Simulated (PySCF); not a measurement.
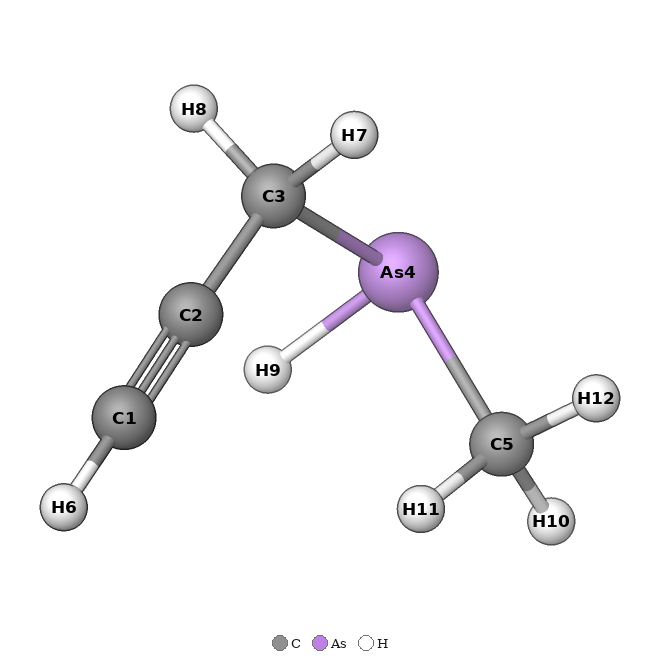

Computed geometry: PBE0-D3(BJ)/def2-SVP optimisation. No frequency run is at hand to confirm it as a minimum. Method: delta-SCF UKS SCAN, pcX-1 on the ionised atom, pcseg-1 elsewhere, spin-free X2C (PySCF 2.14.0).

Give the core-electron binding energies (to vacuum) of C1 1s, C2 1s, C3 1s, C5 1s.

| atom | level | binding energy (eV) |
| --- | --- | --- |
| C1 | 1s | 290.0 |
| C2 | 1s | 290.7 |
| C3 | 1s | 291.2 |
| C5 | 1s | 290.4 |

The PySCF run behind this (12 atoms in its input) took 26 s on one thread of Arm Neoverse V1, with a peak memory of 0.58 GiB. The host was shared with other jobs.
